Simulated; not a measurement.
# Geometry relaxation of AlBNH₄F

- system: AlBNH₄F
- method: r2SCAN/def2-SVP, RKS

The geometry comes from this level: PBE0-D4/def2-TZVP. Figures and captions count atoms from 1; the log counts them from 0 in places.

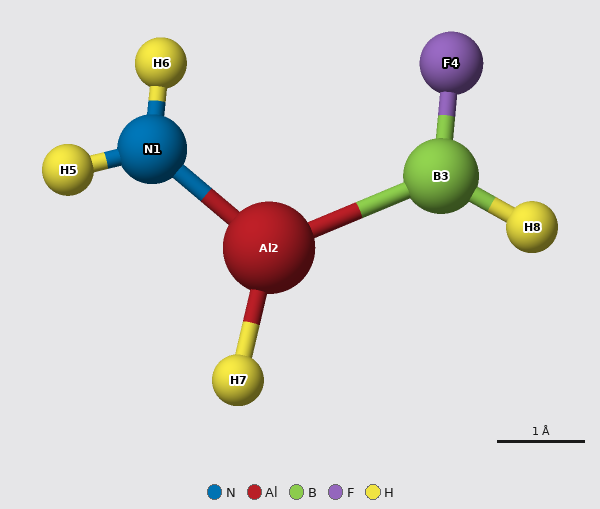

The starting structure (ball-and-stick view, seen on its broad side; atoms are numbered from 1 in the order of the input). Sticks mark near contacts. Bond lengths as drawn: Al–B 2.17 Å, Al–H 1.59 Å, Al–N 1.77 Å, B–F 1.33 Å, B–H 1.21 Å and H–N 1.01 Å.

## The input
```yaml
crystal:
  periodic: [false, false, false]
  atoms:
    - {symbol: "N", position_ang: [-1.034900, 1.238000, 0.178100]}
    - {symbol: Al, position_ang: [0.358400, 0.247200, 0.637000]}
    - {symbol: B, position_ang: [0.824000, -1.438600, -0.645900]}
    - {symbol: F, position_ang: [0.022100, -1.693000, -1.675500]}
    - {symbol: H, position_ang: [-1.365500, 2.050100, 0.674400]}
    - {symbol: H, position_ang: [-1.614500, 1.063500, -0.627700]}
    - {symbol: H, position_ang: [1.149400, 0.679500, 1.946200]}
    - {symbol: H, position_ang: [1.753200, -2.203800, -0.542400]}
basis:
  gaussian: {orbitals: def2-SVP}
hamiltonian: {xc: r2scan}
relax: {}
```

Launch command:
```bash
dft run job.yaml --threads 1 --pin off --max-ram 3480MiB --events-out events.jsonl --progress --plain --runs-dir runs
```

## Output
```
The last accepted step is kept in runs//last_step.txt (removed where the run ends without a failure and the disk answers)
Functional definition: r2SCAN
  name "r2SCAN"
  parameter k0 = 0.174
  parameter k1 = 0.065
  parameter a1 = 4.9479
  exchange = r2scan_x(k0 = k0, k1 = k1, a1 = a1)
  correlation = r2scan_c
899 factors; their error is unknown
mean field evaluation 1: about -11529.2861 eV, gradient 6.3e1 eV
mean field evaluation 2: about -11490.0158 eV, gradient 1.2e2 eV
mean field evaluation 4: about -11537.3109 eV, gradient 6.6e0 eV
mean field evaluation 8: about -11537.4106 eV, gradient 1.7e-1 eV
mean field evaluation 16: about -11537.3658 eV, gradient 5.5e-5 eV
mean field -11537.36579448 eV, -423.9903726399 hartree, gradient 5.7e-6 eV, S^2 0.000000; 0 other end points of the search recorded, 0 dependent functions left out
the calculation of the forces begins
reference -11537.36580571 eV, -423.9903730524 hartree; 19, 19 occupied and 61, 61 virtual orbitals, 899 factors
relax step   1: F+E_penalty+E_count = -11537.36579448 eV  Δ(F+E_penalty+E_count) = +0.000e0 eV  max|allowed force component| = 3.380e-1 eV/Å  Δτ_max = 0.0000 Å  (27 SCF iters, accepted)
these checks for a lower state are left out or cut short: starts, cluster_reference, orbital_swaps, neighbouring_geometries, increment
899 factors; their error is unknown
mean field -11537.37352754 eV, -423.9906568243 hartree, gradient 1.3e-5 eV, S^2 0.000000; 0 other end points of the search recorded, 0 dependent functions left out
the calculation of the forces begins
reference -11537.37353875 eV, -423.9906572366 hartree; 19, 19 occupied and 61, 61 virtual orbitals, 899 factors
relax step   2: F+E_penalty+E_count = -11537.37352754 eV  Δ(F+E_penalty+E_count) = -7.733e-3 eV  max|allowed force component| = 9.627e-2 eV/Å  Δτ_max = 0.0095 Å  (30 SCF iters, accepted)
these checks for a lower state are left out or cut short: starts, cluster_reference, orbital_swaps, neighbouring_geometries, increment
899 factors; their error is unknown
mean field evaluation 32: about -11537.3743 eV, gradient 1.3e-5 eV
mean field -11537.37431143 eV, -423.9906856317 hartree, gradient 1.3e-5 eV, S^2 0.000000; 0 other end points of the search recorded, 0 dependent functions left out
the calculation of the forces begins
reference -11537.37432265 eV, -423.9906860441 hartree; 19, 19 occupied and 61, 61 virtual orbitals, 899 factors
relax step   3: F+E_penalty+E_count = -11537.37431143 eV  Δ(F+E_penalty+E_count) = -7.839e-4 eV  max|allowed force component| = 3.977e-2 eV/Å  Δτ_max = 0.0080 Å  (29 SCF iters, accepted)
these checks for a lower state are left out or cut short: starts, cluster_reference, orbital_swaps, neighbouring_geometries, increment
899 factors; their error is unknown
mean field -11537.37431732 eV, -423.9906858484 hartree, gradient 4.2e-5 eV, S^2 0.000000; 0 other end points of the search recorded, 0 dependent functions left out
the calculation of the forces begins
reference -11537.37432854 eV, -423.9906862607 hartree; 19, 19 occupied and 61, 61 virtual orbitals, 899 factors
relax step   4: F+E_penalty+E_count = -11537.37431732 eV  Δ(F+E_penalty+E_count) = -5.895e-6 eV  max|allowed force component| = 3.966e-2 eV/Å  Δτ_max = 0.0003 Å  (17 SCF iters, accepted)
these checks for a lower state are left out or cut short: starts, cluster_reference, orbital_swaps, neighbouring_geometries, increment
899 factors; their error is unknown
mean field -11537.37417749 eV, -423.9906807095 hartree, gradient 1.3e-5 eV, S^2 0.000000; 0 other end points of the search recorded, 0 dependent functions left out
the calculation of the forces begins
reference -11537.37418870 eV, -423.9906811215 hartree; 19, 19 occupied and 61, 61 virtual orbitals, 899 factors
relax step   5: F+E_penalty+E_count = -11537.37417749 eV  Δ(F+E_penalty+E_count) = +1.398e-4 eV  max|allowed force component| = 6.708e-2 eV/Å  Δτ_max = 0.0251 Å  (29 SCF iters, rejected (line search))
these checks for a lower state are left out or cut short: starts, cluster_reference, orbital_swaps, neighbouring_geometries, increment
899 factors; their error is unknown
mean field -11537.37460959 eV, -423.9906965890 hartree, gradient 1.3e-5 eV, S^2 0.000000; 0 other end points of the search recorded, 0 dependent functions left out
the calculation of the forces begins
reference -11537.37462080 eV, -423.9906970011 hartree; 19, 19 occupied and 61, 61 virtual orbitals, 899 factors
relax step   6: F+E_penalty+E_count = -11537.37460959 eV  Δ(F+E_penalty+E_count) = -2.923e-4 eV  max|allowed force component| = 5.331e-3 eV/Å  Δτ_max = 0.0126 Å  (29 SCF iters, accepted)
899 factors; their error is unknown
mean field evaluation 64: about -11537.3746 eV, gradient 4.8e-3 eV
```

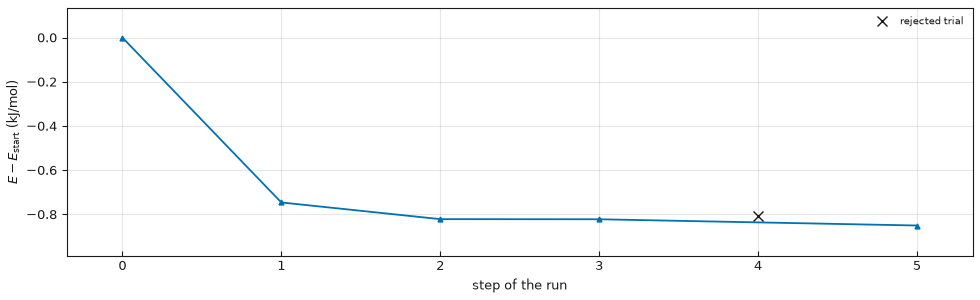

Progress of the relaxation, step by step (the first geometry is step 0 here and step 1 in the log).

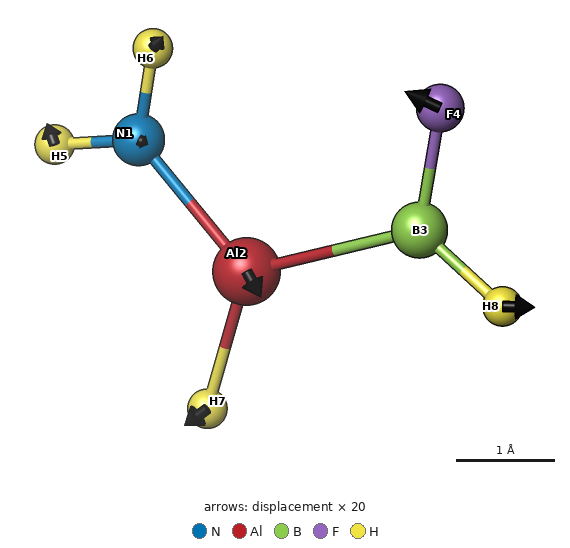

The starting structure with the displacements as black arrows, magnified 20 times (ball-and-stick view, seen at a tilt). The two geometries are laid on each other by the best rigid fit. F4 moves most after the best rigid fit: 0.021 Å. Largest moves by element: F 0.021 Å, H 0.017 Å, Al 0.016 Å, N 0.006 Å, B 0.001 Å. Distances before and after: B3–H8 1.208 → 1.221 Å, N1–Al2 1.770 → 1.780 Å, N1–H5 1.008 → 1.016 Å, B3–F4 1.330 → 1.335 Å. The energy falls by 0.85 kJ/mol in 5 geometry steps. The largest force component goes from 0.34 to 0.0053 eV/Å. The line search rejected the trial step at point 4 (counted from 0) and went back. (Atoms are counted from 1 in the order of the input.)

```
mean field -11537.37460959 eV, -423.9906965890 hartree, gradient 1.3e-5 eV, S^2 0.000000; 1 other end points of the search recorded, 0 dependent functions left out
the calculation of the forces begins
reference -11537.37462080 eV, -423.9906970011 hartree; 19, 19 occupied and 61, 61 virtual orbitals, 899 factors
Total energy: -11537.37462080 eV, -423.9906970011 hartree
Atom 0 at    -1.032149     1.232940     0.178717 Å, force    -0.000703    -0.004154    -0.003484 eV/Å
Atom 1 at     0.371203     0.240232     0.642679 Å, force     0.004854     0.000190    -0.001116 eV/Å
Atom 2 at     0.825140    -1.437636    -0.646121 Å, force    -0.003740    -0.001956     0.004268 eV/Å
Atom 3 at     0.014040    -1.673817    -1.680090 Å, force     0.002350     0.001790    -0.001361 eV/Å
Atom 4 at    -1.377396     2.052486     0.671062 Å, force    -0.002662     0.002627    -0.001838 eV/Å
Atom 5 at    -1.616787     1.058467    -0.634789 Å, force     0.001615     0.000816     0.005331 eV/Å
Atom 6 at     1.151256     0.690280     1.957197 Å, force    -0.000873    -0.000358     0.000058 eV/Å
Atom 7 at     1.756893    -2.220053    -0.544456 Å, force    -0.000841     0.001044    -0.001858 eV/Å
Dipole moment:    -0.211033     0.178593    -0.043936 e Å
```

## Trajectory as extended XYZ (Å, eV, eV/Å), 6 frames, from step=1 to step=6
```
8
Properties=species:S:1:pos:R:3:forces:R:3 step=1 energy=-11537.36579
N    -1.0349    1.2380    0.1781    0.2298  -0.1500   0.0919
Al    0.3584    0.2472    0.6370    0.2167  -0.2288  -0.0098
B     0.8240   -1.4386   -0.6459   -0.0868   0.2252   0.1483
F     0.0221   -1.6930   -1.6755   -0.1760  -0.0219  -0.1936
H    -1.3655    2.0501    0.6744   -0.1805   0.3380   0.1599
H    -1.6145    1.0635   -0.6277   -0.2575  -0.0293  -0.3069
H     1.1494    0.6795    1.9462    0.0109   0.0379   0.0511
H     1.7532   -2.2038   -0.5424    0.2434  -0.1710   0.0592
8
Properties=species:S:1:pos:R:3:forces:R:3 step=2 energy=-11537.37353
N    -1.0334    1.2354    0.1792    0.0385  -0.0189   0.0188
Al    0.3649    0.2417    0.6375    0.0963  -0.0869   0.0220
B     0.8220   -1.4400   -0.6475   -0.0006   0.0788   0.0639
F     0.0170   -1.6870   -1.6809   -0.0547  -0.0136  -0.0634
H    -1.3669    2.0549    0.6755   -0.0641   0.0784   0.0151
H    -1.6187    1.0611   -0.6309   -0.0752   0.0148  -0.0649
H     1.1486    0.6871    1.9513    0.0019   0.0050   0.0036
H     1.7587   -2.2102   -0.5401    0.0579  -0.0576   0.0049
8
Properties=species:S:1:pos:R:3:forces:R:3 step=3 energy=-11537.37431
N    -1.0329    1.2369    0.1778    0.0088  -0.0115   0.0090
Al    0.3678    0.2393    0.6393    0.0253   0.0132  -0.0059
B     0.8277   -1.4372   -0.6493   -0.0220  -0.0273   0.0398
F     0.0118   -1.6858   -1.6761    0.0079   0.0053  -0.0179
H    -1.3743    2.0548    0.6761   -0.0099  -0.0058  -0.0189
H    -1.6196    1.0648   -0.6347   -0.0044   0.0134   0.0103
H     1.1503    0.6875    1.9535   -0.0063  -0.0028  -0.0008
H     1.7613   -2.2175   -0.5424    0.0007   0.0154  -0.0156
8
Properties=species:S:1:pos:R:3:forces:R:3 step=4 energy=-11537.37432
N    -1.0329    1.2368    0.1778    0.0088  -0.0109   0.0094
Al    0.3679    0.2394    0.6394    0.0250   0.0127  -0.0062
B     0.8277   -1.4371   -0.6493   -0.0216  -0.0272   0.0397
F     0.0118   -1.6855   -1.6761    0.0078   0.0054  -0.0178
H    -1.3744    2.0547    0.6760   -0.0100  -0.0055  -0.0186
H    -1.6194    1.0647   -0.6348   -0.0045   0.0131   0.0099
H     1.1503    0.6875    1.9537   -0.0063  -0.0026  -0.0006
H     1.7612   -2.2174   -0.5424    0.0009   0.0150  -0.0156
8
Properties=species:S:1:pos:R:3:forces:R:3 step=5 energy=-11537.37418 accepted=F
N    -1.0321    1.2317    0.1777   -0.0065   0.0073   0.0092
Al    0.3705    0.2376    0.6465   -0.0373   0.0096   0.0030
B     0.8208   -1.4414   -0.6405    0.0395   0.0114  -0.0671
F     0.0187   -1.6635   -1.6859    0.0122  -0.0087   0.0426
H    -1.3743    2.0562    0.6658    0.0115  -0.0301  -0.0203
H    -1.6218    1.0518   -0.6317    0.0229   0.0050   0.0236
H     1.1528    0.6913    1.9584   -0.0004   0.0024  -0.0021
H     1.7576   -2.2208   -0.5460   -0.0419   0.0029   0.0111
8
Properties=species:S:1:pos:R:3:forces:R:3 step=6 energy=-11537.37461
N    -1.0321    1.2329    0.1787   -0.0007  -0.0042  -0.0035
Al    0.3712    0.2402    0.6427    0.0049   0.0002  -0.0011
B     0.8251   -1.4376   -0.6461   -0.0037  -0.0020   0.0043
F     0.0140   -1.6738   -1.6801    0.0024   0.0018  -0.0014
H    -1.3774    2.0525    0.6711   -0.0027   0.0026  -0.0018
H    -1.6168    1.0585   -0.6348    0.0016   0.0008   0.0053
H     1.1513    0.6903    1.9572   -0.0009  -0.0004   0.0001
H     1.7569   -2.2201   -0.5445   -0.0008   0.0010  -0.0019
```

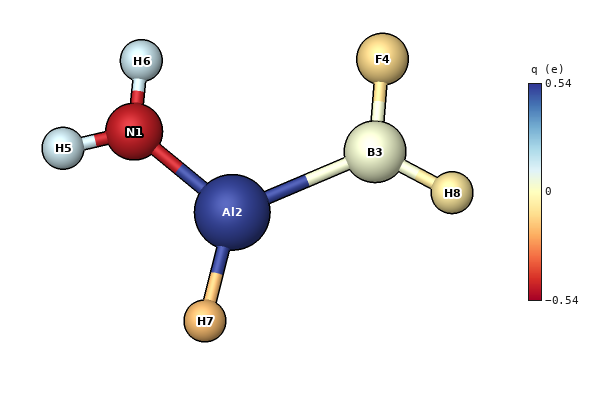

Mulliken charges, as the colour of each atom (ball-and-stick view, seen at a tilt; atoms are numbered from 1 in the order of the input). By element: N −0.47, Al +0.51, B +0.04, F −0.12 and H −0.18 to +0.15 e.

## Key numbers

| quantity | value |
| --- | --- |
| outcome | converged |
| total energy | −423.990697 hartree |
| basis functions | 80 |
| largest force | 0.006 eV/Å |
| SCF solution under orbital rotations | stable |
| dipole moment | 1.34 D |
| hardware | 1 thread of Arm Neoverse V1, 24 GiB of memory available, shared host |
| wall time | 28 s |
| peak memory | 0.16 GiB |
